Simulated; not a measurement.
**Run report: AlH₄BrO₃, molecular dynamics (part 1 of 3)**

AlH₄BrO₃, computed with RKS BHLYP-D4/def2-SVP.

It belongs to a series of runs on one base structure; here: dynamics from the highest image of the converged band. Figures and captions count atoms from 1; the log counts them from 0 in places.

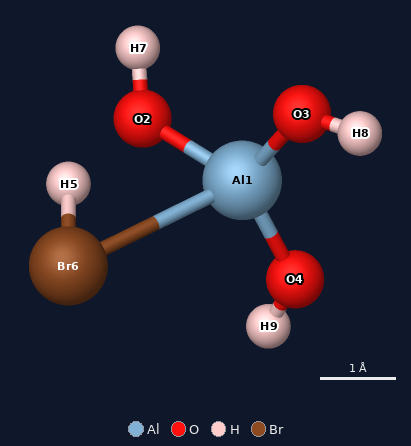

**Figure 1.** The structure as given in the input (ball-and-stick view, seen at a tilt; atoms are numbered from 1 in the order of the input). Sticks mark near contacts. Bond lengths as drawn: Al–Br 2.87 Å, Al–O 1.68 to 1.74 Å, Br–H 1.49 Å and H–O 0.95 Å.

## Results in brief

| quantity | value |
| --- | --- |
| outcome | finished |
| mean temperature over the second half | 759 K |
| trajectory | 200 steps, 100 fs |
| ensemble | nve |
| temperature in the input | 300.0 K |
| time step | 0.5 fs |
| potential energy (last step) | −82836.3142 eV |
| mean-field energy (last step) | −82836.0553 eV |
| largest force (length of the vector) (last step) | 3.599 eV/Å |
| hardware | 2 threads of Arm Neoverse V2, 24 GiB of memory available, shared host |
| wall time | 9.5 min (CPU time 19 min) |
| peak memory | 0.27 GiB |

So short a trajectory is not equilibrated.

## The input
```yaml
crystal:
  periodic: [false, false, false]
  atoms:
    - { symbol: Al, position_ang: [-0.141927, -0.359436, 0.227335] }
    - { symbol: O, position_ang: [0.990738, 0.881274, 0.67754] }
    - { symbol: O, position_ang: [-1.671542, -0.179391, 0.90392] }
    - { symbol: O, position_ang: [0.375351, -1.828697, -0.396317] }
    - { symbol: H, position_ang: [0.748703, 1.564535, -0.774495] }
    - { symbol: Br, position_ang: [0.032829, 1.357336, -2.060157] }
    - { symbol: H, position_ang: [0.906313, 1.390183, 1.479222] }
    - { symbol: H, position_ang: [-2.405854, -0.774629, 0.813276] }
    - { symbol: H, position_ang: [1.16559, -2.051074, -0.870226] }
basis:
  gaussian: { orbitals: def2-SVP }
hamiltonian:
  xc: { name: BHLYP }
  dispersion: d4
md:
  timestep: 0.5
  n_steps: 200
  ensemble: nve
  temperature: 300.0
  initial_velocities: maxwell_boltzmann
  seed: 2397
```

Launched with:
```bash
dft run input.yaml --threads 2 --pin off --max-ram 3072MiB --backend cpu --events-out ev --progress --plain --runs-dir out
```

## The program's output
```
Engine: dft, aarch64-unknown-linux-gnu
Functional definition: BHLYP
  parameter a = 0.5
  exchange = (1 - a)*b88_x + a*exact_x
  correlation = lyp_c
1127 factors; integrals over basis functions are off by at most 3.5e-4 eV
mean field evaluation 1: about -82825.9834 eV, gradient 7.5e1 eV
mean field evaluation 2: about -82822.4258 eV, gradient 8.7e1 eV
mean field evaluation 4: about -82835.5256 eV, gradient 1.3e0 eV
mean field evaluation 8: about -82835.5633 eV, gradient 4.6e-2 eV
mean field evaluation 16: about -82835.5633 eV, gradient 2.5e-5 eV
mean field -82835.56326102 eV, -3044.1508018812 hartree, gradient 2.5e-5 eV, S^2 0.000000; 0 other end points of the search recorded, 0 dependent functions left out
the calculation of the forces begins
reference -82835.56343167 eV, -3044.1508081523 hartree; 38, 38 occupied and 74, 74 virtual orbitals, 1127 factors
md step     0: t =     0.00 fs  T =   300.0 K  F+E_penalty+E_count = -82835.81697583 eV  E_kin = 0.271446 eV  conserved = -82835.54552984 eV  (26 SCF iters)
these checks for a lower state are left out or cut short: starts, cluster_reference, orbital_swaps, neighbouring_geometries, increment
1127 factors; integrals over basis functions are off by at most 3.5e-4 eV
mean field -82835.55381422 eV, -3044.1504547175 hartree, gradient 1.1e-5 eV, S^2 0.000000; 0 other end points of the search recorded, 0 dependent functions left out
the calculation of the forces begins
reference -82835.55398488 eV, -3044.1504609892 hartree; 38, 38 occupied and 74, 74 virtual orbitals, 1127 factors
md step     1: t =     0.50 fs  T =   290.1 K  F+E_penalty+E_count = -82835.80776619 eV  E_kin = 0.262476 eV  conserved = -82835.54529050 eV  (32 SCF iters, 3 dispersion substeps)
[... from here on the SCF iterations and repeated set-up lines of each step are left out, up to the last step ...]
md step     2: t =     1.00 fs  T =   266.0 K  F+E_penalty+E_count = -82835.78524269 eV  E_kin = 0.240659 eV  conserved = -82835.54458365 eV  (32 SCF iters, 3 dispersion substeps)
md step     3: t =     1.50 fs  T =   239.3 K  F+E_penalty+E_count = -82835.76037246 eV  E_kin = 0.216549 eV  conserved = -82835.54382323 eV  (32 SCF iters, 3 dispersion substeps)
md step     4: t =     2.00 fs  T =   222.4 K  F+E_penalty+E_count = -82835.74474051 eV  E_kin = 0.201214 eV  conserved = -82835.54352612 eV  (32 SCF iters, 3 dispersion substeps)
md step     5: t =     2.50 fs  T =   220.0 K  F+E_penalty+E_count = -82835.74290162 eV  E_kin = 0.199033 eV  conserved = -82835.54386841 eV  (32 SCF iters, 3 dispersion substeps)
md step     6: t =     3.00 fs  T =   226.9 K  F+E_penalty+E_count = -82835.74979103 eV  E_kin = 0.205262 eV  conserved = -82835.54452909 eV  (31 SCF iters, 3 dispersion substeps)
md step     7: t =     3.50 fs  T =   232.5 K  F+E_penalty+E_count = -82835.75539384 eV  E_kin = 0.210383 eV  conserved = -82835.54501117 eV  (31 SCF iters, 3 dispersion substeps)
md step     8: t =     4.00 fs  T =   228.9 K  F+E_penalty+E_count = -82835.75216824 eV  E_kin = 0.207125 eV  conserved = -82835.54504315 eV  (31 SCF iters, 3 dispersion substeps)
md step     9: t =     4.50 fs  T =   215.1 K  F+E_penalty+E_count = -82835.73934704 eV  E_kin = 0.194665 eV  conserved = -82835.54468218 eV  (32 SCF iters, 3 dispersion substeps)
md step    10: t =     5.00 fs  T =   196.9 K  F+E_penalty+E_count = -82835.72230597 eV  E_kin = 0.178135 eV  conserved = -82835.54417090 eV  (32 SCF iters, 3 dispersion substeps)
md step    11: t =     5.50 fs  T =   182.5 K  F+E_penalty+E_count = -82835.70890763 eV  E_kin = 0.165139 eV  conserved = -82835.54376852 eV  (32 SCF iters, 3 dispersion substeps)
md step    12: t =     6.00 fs  T =   178.8 K  F+E_penalty+E_count = -82835.70539823 eV  E_kin = 0.161742 eV  conserved = -82835.54365594 eV  (32 SCF iters, 3 dispersion substeps)
md step    13: t =     6.50 fs  T =   187.4 K  F+E_penalty+E_count = -82835.71348062 eV  E_kin = 0.169587 eV  conserved = -82835.54389394 eV  (32 SCF iters, 3 dispersion substeps)
md step    14: t =     7.00 fs  T =   204.4 K  F+E_penalty+E_count = -82835.72933033 eV  E_kin = 0.184924 eV  conserved = -82835.54440676 eV  (32 SCF iters, 3 dispersion substeps)
md step    15: t =     7.50 fs  T =   220.9 K  F+E_penalty+E_count = -82835.74484659 eV  E_kin = 0.199859 eV  conserved = -82835.54498797 eV  (32 SCF iters, 3 dispersion substeps)
md step    16: t =     8.00 fs  T =   227.3 K  F+E_penalty+E_count = -82835.75098629 eV  E_kin = 0.205636 eV  conserved = -82835.54534997 eV  (27 SCF iters, 3 dispersion substeps)
md step    17: t =     8.50 fs  T =   217.8 K  F+E_penalty+E_count = -82835.74228381 eV  E_kin = 0.197040 eV  conserved = -82835.54524405 eV  (32 SCF iters, 3 dispersion substeps)
md step    18: t =     9.00 fs  T =   194.4 K  F+E_penalty+E_count = -82835.72057993 eV  E_kin = 0.175937 eV  conserved = -82835.54464332 eV  (32 SCF iters, 3 dispersion substeps)
md step    19: t =     9.50 fs  T =   167.2 K  F+E_penalty+E_count = -82835.69519663 eV  E_kin = 0.151330 eV  conserved = -82835.54386670 eV  (32 SCF iters, 3 dispersion substeps)
md step    20: t =    10.00 fs  T =   148.7 K  F+E_penalty+E_count = -82835.67793689 eV  E_kin = 0.134502 eV  conserved = -82835.54343517 eV  (32 SCF iters, 3 dispersion substeps)
md step    21: t =    10.50 fs  T =   145.5 K  F+E_penalty+E_count = -82835.67529257 eV  E_kin = 0.131637 eV  conserved = -82835.54365555 eV  (32 SCF iters, 3 dispersion substeps)
md step    22: t =    11.00 fs  T =   154.3 K  F+E_penalty+E_count = -82835.68394381 eV  E_kin = 0.139612 eV  conserved = -82835.54433161 eV  (32 SCF iters, 3 dispersion substeps)
md step    23: t =    11.50 fs  T =   164.3 K  F+E_penalty+E_count = -82835.69361359 eV  E_kin = 0.148656 eV  conserved = -82835.54495746 eV  (32 SCF iters, 3 dispersion substeps)
md step    24: t =    12.00 fs  T =   165.1 K  F+E_penalty+E_count = -82835.69456809 eV  E_kin = 0.149416 eV  conserved = -82835.54515164 eV  (32 SCF iters, 3 dispersion substeps)
md step    25: t =    12.50 fs  T =   153.2 K  F+E_penalty+E_count = -82835.68349880 eV  E_kin = 0.138624 eV  conserved = -82835.54487479 eV  (32 SCF iters, 3 dispersion substeps)
md step    26: t =    13.00 fs  T =   132.7 K  F+E_penalty+E_count = -82835.66439416 eV  E_kin = 0.120057 eV  conserved = -82835.54433727 eV  (32 SCF iters, 3 dispersion substeps)
md step    27: t =    13.50 fs  T =   112.3 K  F+E_penalty+E_count = -82835.64546014 eV  E_kin = 0.101643 eV  conserved = -82835.54381703 eV  (32 SCF iters, 3 dispersion substeps)
md step    28: t =    14.00 fs  T =   100.8 K  F+E_penalty+E_count = -82835.63478117 eV  E_kin = 0.091244 eV  conserved = -82835.54353701 eV  (25 SCF iters, 3 dispersion substeps)
md step    29: t =    14.50 fs  T =   102.9 K  F+E_penalty+E_count = -82835.63673800 eV  E_kin = 0.093129 eV  conserved = -82835.54360889 eV  (24 SCF iters, 3 dispersion substeps)
md step    30: t =    15.00 fs  T =   117.4 K  F+E_penalty+E_count = -82835.65019247 eV  E_kin = 0.106182 eV  conserved = -82835.54401056 eV  (25 SCF iters, 3 dispersion substeps)
md step    31: t =    15.50 fs  T =   137.3 K  F+E_penalty+E_count = -82835.66886013 eV  E_kin = 0.124276 eV  conserved = -82835.54458430 eV  (32 SCF iters, 3 dispersion substeps)
md step    32: t =    16.00 fs  T =   153.4 K  F+E_penalty+E_count = -82835.68387161 eV  E_kin = 0.138803 eV  conserved = -82835.54506879 eV  (32 SCF iters, 3 dispersion substeps)
md step    33: t =    16.50 fs  T =   157.7 K  F+E_penalty+E_count = -82835.68791435 eV  E_kin = 0.142724 eV  conserved = -82835.54519049 eV  (32 SCF iters, 3 dispersion substeps)
md step    34: t =    17.00 fs  T =   148.8 K  F+E_penalty+E_count = -82835.67942529 eV  E_kin = 0.134606 eV  conserved = -82835.54481918 eV  (26 SCF iters, 3 dispersion substeps)
md step    35: t =    17.50 fs  T =   132.9 K  F+E_penalty+E_count = -82835.66439149 eV  E_kin = 0.120266 eV  conserved = -82835.54412590 eV  (32 SCF iters, 3 dispersion substeps)
md step    36: t =    18.00 fs  T =   121.5 K  F+E_penalty+E_count = -82835.65351960 eV  E_kin = 0.109953 eV  conserved = -82835.54356623 eV  (32 SCF iters, 3 dispersion substeps)
md step    37: t =    18.50 fs  T =   123.5 K  F+E_penalty+E_count = -82835.65530404 eV  E_kin = 0.111737 eV  conserved = -82835.54356714 eV  (32 SCF iters, 3 dispersion substeps)
md step    38: t =    19.00 fs  T =   138.8 K  F+E_penalty+E_count = -82835.66973629 eV  E_kin = 0.125597 eV  conserved = -82835.54413880 eV  (32 SCF iters, 3 dispersion substeps)
md step    39: t =    19.50 fs  T =   158.4 K  F+E_penalty+E_count = -82835.68815921 eV  E_kin = 0.143299 eV  conserved = -82835.54486053 eV  (32 SCF iters, 3 dispersion substeps)
md step    40: t =    20.00 fs  T =   170.4 K  F+E_penalty+E_count = -82835.69946460 eV  E_kin = 0.154201 eV  conserved = -82835.54526325 eV  (32 SCF iters, 3 dispersion substeps)
md step    41: t =    20.50 fs  T =   168.0 K  F+E_penalty+E_count = -82835.69719200 eV  E_kin = 0.152023 eV  conserved = -82835.54516875 eV  (32 SCF iters, 3 dispersion substeps)
md step    42: t =    21.00 fs  T =   152.3 K  F+E_penalty+E_count = -82835.68248012 eV  E_kin = 0.137773 eV  conserved = -82835.54470678 eV  (32 SCF iters, 3 dispersion substeps)
md step    43: t =    21.50 fs  T =   130.6 K  F+E_penalty+E_count = -82835.66229629 eV  E_kin = 0.118150 eV  conserved = -82835.54414606 eV  (32 SCF iters, 3 dispersion substeps)
md step    44: t =    22.00 fs  T =   112.3 K  F+E_penalty+E_count = -82835.64532469 eV  E_kin = 0.101585 eV  conserved = -82835.54373959 eV  (32 SCF iters, 3 dispersion substeps)
md step    45: t =    22.50 fs  T =   104.2 K  F+E_penalty+E_count = -82835.63793623 eV  E_kin = 0.094290 eV  conserved = -82835.54364620 eV  (32 SCF iters, 3 dispersion substeps)
md step    46: t =    23.00 fs  T =   108.0 K  F+E_penalty+E_count = -82835.64161516 eV  E_kin = 0.097718 eV  conserved = -82835.54389740 eV  (32 SCF iters, 3 dispersion substeps)
md step    47: t =    23.50 fs  T =   119.4 K  F+E_penalty+E_count = -82835.65245870 eV  E_kin = 0.108072 eV  conserved = -82835.54438663 eV  (32 SCF iters, 3 dispersion substeps)
md step    48: t =    24.00 fs  T =   130.4 K  F+E_penalty+E_count = -82835.66291842 eV  E_kin = 0.118031 eV  conserved = -82835.54488788 eV  (32 SCF iters, 3 dispersion substeps)
md step    49: t =    24.50 fs  T =   132.9 K  F+E_penalty+E_count = -82835.66541680 eV  E_kin = 0.120293 eV  conserved = -82835.54512370 eV  (32 SCF iters, 3 dispersion substeps)
md step    50: t =    25.00 fs  T =   123.5 K  F+E_penalty+E_count = -82835.65665938 eV  E_kin = 0.111760 eV  conserved = -82835.54489899 eV  (32 SCF iters, 3 dispersion substeps)
md step    51: t =    25.50 fs  T =   106.3 K  F+E_penalty+E_count = -82835.64048470 eV  E_kin = 0.096213 eV  conserved = -82835.54427168 eV  (27 SCF iters, 3 dispersion substeps)
md step    52: t =    26.00 fs  T =    91.8 K  F+E_penalty+E_count = -82835.62672643 eV  E_kin = 0.083105 eV  conserved = -82835.54362111 eV  (32 SCF iters, 3 dispersion substeps)
md step    53: t =    26.50 fs  T =    90.5 K  F+E_penalty+E_count = -82835.62533062 eV  E_kin = 0.081897 eV  conserved = -82835.54343364 eV  (25 SCF iters, 3 dispersion substeps)
md step    54: t =    27.00 fs  T =   105.3 K  F+E_penalty+E_count = -82835.63911847 eV  E_kin = 0.095233 eV  conserved = -82835.54388502 eV  (32 SCF iters, 3 dispersion substeps)
md step    55: t =    27.50 fs  T =   128.8 K  F+E_penalty+E_count = -82835.66122877 eV  E_kin = 0.116571 eV  conserved = -82835.54465768 eV  (32 SCF iters, 3 dispersion substeps)
md step    56: t =    28.00 fs  T =   148.7 K  F+E_penalty+E_count = -82835.67978733 eV  E_kin = 0.134554 eV  conserved = -82835.54523350 eV  (32 SCF iters, 3 dispersion substeps)
md step    57: t =    28.50 fs  T =   155.1 K  F+E_penalty+E_count = -82835.68566156 eV  E_kin = 0.140349 eV  conserved = -82835.54531248 eV  (32 SCF iters, 3 dispersion substeps)
md step    58: t =    29.00 fs  T =   146.2 K  F+E_penalty+E_count = -82835.67720466 eV  E_kin = 0.132263 eV  conserved = -82835.54494189 eV  (32 SCF iters, 3 dispersion substeps)
md step    59: t =    29.50 fs  T =   127.6 K  F+E_penalty+E_count = -82835.65980630 eV  E_kin = 0.115431 eV  conserved = -82835.54437510 eV  (32 SCF iters, 3 dispersion substeps)
md step    60: t =    30.00 fs  T =   108.5 K  F+E_penalty+E_count = -82835.64210477 eV  E_kin = 0.098214 eV  conserved = -82835.54389072 eV  (32 SCF iters, 3 dispersion substeps)
md step    61: t =    30.50 fs  T =    97.2 K  F+E_penalty+E_count = -82835.63160420 eV  E_kin = 0.087918 eV  conserved = -82835.54368661 eV  (32 SCF iters, 3 dispersion substeps)
md step    62: t =    31.00 fs  T =    96.9 K  F+E_penalty+E_count = -82835.63148383 eV  E_kin = 0.087649 eV  conserved = -82835.54383504 eV  (32 SCF iters, 3 dispersion substeps)
md step    63: t =    31.50 fs  T =   105.2 K  F+E_penalty+E_count = -82835.63943098 eV  E_kin = 0.095164 eV  conserved = -82835.54426666 eV  (33 SCF iters, 3 dispersion substeps)
md step    64: t =    32.00 fs  T =   114.9 K  F+E_penalty+E_count = -82835.64876858 eV  E_kin = 0.103984 eV  conserved = -82835.54478436 eV  (32 SCF iters, 3 dispersion substeps)
md step    65: t =    32.50 fs  T =   117.7 K  F+E_penalty+E_count = -82835.65162021 eV  E_kin = 0.106503 eV  conserved = -82835.54511730 eV  (32 SCF iters, 3 dispersion substeps)
md step    66: t =    33.00 fs  T =   108.4 K  F+E_penalty+E_count = -82835.64315578 eV  E_kin = 0.098123 eV  conserved = -82835.54503317 eV  (32 SCF iters, 3 dispersion substeps)
md step    67: t =    33.50 fs  T =    89.1 K  F+E_penalty+E_count = -82835.62508345 eV  E_kin = 0.080587 eV  conserved = -82835.54449638 eV  (32 SCF iters, 3 dispersion substeps)
md step    68: t =    34.00 fs  T =    68.7 K  F+E_penalty+E_count = -82835.60595954 eV  E_kin = 0.062176 eV  conserved = -82835.54378356 eV  (33 SCF iters, 3 dispersion substeps)
md step    69: t =    34.50 fs  T =    59.0 K  F+E_penalty+E_count = -82835.59677938 eV  E_kin = 0.053401 eV  conserved = -82835.54337824 eV  (27 SCF iters, 3 dispersion substeps)
md step    70: t =    35.00 fs  T =    66.4 K  F+E_penalty+E_count = -82835.60369165 eV  E_kin = 0.060092 eV  conserved = -82835.54359966 eV  (25 SCF iters, 3 dispersion substeps)
md step    71: t =    35.50 fs  T =    87.3 K  F+E_penalty+E_count = -82835.62331824 eV  E_kin = 0.079022 eV  conserved = -82835.54429589 eV  (32 SCF iters, 3 dispersion substeps)
md step    72: t =    36.00 fs  T =   110.5 K  F+E_penalty+E_count = -82835.64500530 eV  E_kin = 0.100027 eV  conserved = -82835.54497810 eV  (32 SCF iters, 3 dispersion substeps)
md step    73: t =    36.50 fs  T =   124.7 K  F+E_penalty+E_count = -82835.65808607 eV  E_kin = 0.112841 eV  conserved = -82835.54524510 eV  (32 SCF iters, 3 dispersion substeps)
md step    74: t =    37.00 fs  T =   124.9 K  F+E_penalty+E_count = -82835.65806654 eV  E_kin = 0.113036 eV  conserved = -82835.54503074 eV  (32 SCF iters, 3 dispersion substeps)
md step    75: t =    37.50 fs  T =   114.2 K  F+E_penalty+E_count = -82835.64790251 eV  E_kin = 0.103366 eV  conserved = -82835.54453674 eV  (32 SCF iters, 3 dispersion substeps)
md step    76: t =    38.00 fs  T =   100.6 K  F+E_penalty+E_count = -82835.63507666 eV  E_kin = 0.091031 eV  conserved = -82835.54404581 eV  (32 SCF iters, 3 dispersion substeps)
md step    77: t =    38.50 fs  T =    92.2 K  F+E_penalty+E_count = -82835.62721181 eV  E_kin = 0.083428 eV  conserved = -82835.54378411 eV  (33 SCF iters, 3 dispersion substeps)
md step    78: t =    39.00 fs  T =    93.5 K  F+E_penalty+E_count = -82835.62844595 eV  E_kin = 0.084589 eV  conserved = -82835.54385669 eV  (32 SCF iters, 3 dispersion substeps)
md step    79: t =    39.50 fs  T =   103.3 K  F+E_penalty+E_count = -82835.63771650 eV  E_kin = 0.093490 eV  conserved = -82835.54422664 eV  (32 SCF iters, 3 dispersion substeps)
md step    80: t =    40.00 fs  T =   115.6 K  F+E_penalty+E_count = -82835.64934287 eV  E_kin = 0.104617 eV  conserved = -82835.54472588 eV  (32 SCF iters, 3 dispersion substeps)
md step    81: t =    40.50 fs  T =   122.3 K  F+E_penalty+E_count = -82835.65572055 eV  E_kin = 0.110619 eV  conserved = -82835.54510167 eV  (32 SCF iters, 3 dispersion substeps)
md step    82: t =    41.00 fs  T =   117.4 K  F+E_penalty+E_count = -82835.65132194 eV  E_kin = 0.106214 eV  conserved = -82835.54510803 eV  (32 SCF iters, 3 dispersion substeps)
md step    83: t =    41.50 fs  T =   101.5 K  F+E_penalty+E_count = -82835.63646062 eV  E_kin = 0.091813 eV  conserved = -82835.54464778 eV  (32 SCF iters, 3 dispersion substeps)
md step    84: t =    42.00 fs  T =    82.5 K  F+E_penalty+E_count = -82835.61857469 eV  E_kin = 0.074660 eV  conserved = -82835.54391468 eV  (32 SCF iters, 3 dispersion substeps)
md step    85: t =    42.50 fs  T =    72.6 K  F+E_penalty+E_count = -82835.60903923 eV  E_kin = 0.065670 eV  conserved = -82835.54336910 eV  (25 SCF iters, 3 dispersion substeps)
md step    86: t =    43.00 fs  T =    80.4 K  F+E_penalty+E_count = -82835.61614782 eV  E_kin = 0.072721 eV  conserved = -82835.54342678 eV  (25 SCF iters, 3 dispersion substeps)
md step    87: t =    43.50 fs  T =   104.9 K  F+E_penalty+E_count = -82835.63898572 eV  E_kin = 0.094911 eV  conserved = -82835.54407439 eV  (27 SCF iters, 3 dispersion substeps)
md step    88: t =    44.00 fs  T =   135.7 K  F+E_penalty+E_count = -82835.66766176 eV  E_kin = 0.122803 eV  conserved = -82835.54485914 eV  (32 SCF iters, 3 dispersion substeps)
md step    89: t =    44.50 fs  T =   159.9 K  F+E_penalty+E_count = -82835.68999333 eV  E_kin = 0.144702 eV  conserved = -82835.54529165 eV  (32 SCF iters, 3 dispersion substeps)
md step    90: t =    45.00 fs  T =   169.9 K  F+E_penalty+E_count = -82835.69892571 eV  E_kin = 0.153730 eV  conserved = -82835.54519552 eV  (32 SCF iters, 3 dispersion substeps)
md step    91: t =    45.50 fs  T =   166.6 K  F+E_penalty+E_count = -82835.69545762 eV  E_kin = 0.150736 eV  conserved = -82835.54472210 eV  (32 SCF iters, 3 dispersion substeps)
md step    92: t =    46.00 fs  T =   157.4 K  F+E_penalty+E_count = -82835.68655629 eV  E_kin = 0.142392 eV  conserved = -82835.54416471 eV  (32 SCF iters, 3 dispersion substeps)
md step    93: t =    46.50 fs  T =   151.3 K  F+E_penalty+E_count = -82835.68068091 eV  E_kin = 0.136892 eV  conserved = -82835.54378901 eV  (32 SCF iters, 3 dispersion substeps)
md step    94: t =    47.00 fs  T =   154.5 K  F+E_penalty+E_count = -82835.68357853 eV  E_kin = 0.139835 eV  conserved = -82835.54374389 eV  (32 SCF iters, 3 dispersion substeps)
md step    95: t =    47.50 fs  T =   167.8 K  F+E_penalty+E_count = -82835.69587417 eV  E_kin = 0.151842 eV  conserved = -82835.54403246 eV  (32 SCF iters, 3 dispersion substeps)
md step    96: t =    48.00 fs  T =   186.2 K  F+E_penalty+E_count = -82835.71300273 eV  E_kin = 0.168482 eV  conserved = -82835.54452079 eV  (32 SCF iters, 3 dispersion substeps)
md step    97: t =    48.50 fs  T =   201.6 K  F+E_penalty+E_count = -82835.72735822 eV  E_kin = 0.182380 eV  conserved = -82835.54497811 eV  (32 SCF iters, 3 dispersion substeps)
md step    98: t =    49.00 fs  T =   206.5 K  F+E_penalty+E_count = -82835.73196421 eV  E_kin = 0.186811 eV  conserved = -82835.54515334 eV  (32 SCF iters, 3 dispersion substeps)
md step    99: t =    49.50 fs  T =   198.4 K  F+E_penalty+E_count = -82835.72437685 eV  E_kin = 0.179484 eV  conserved = -82835.54489306 eV  (31 SCF iters, 3 dispersion substeps)
```
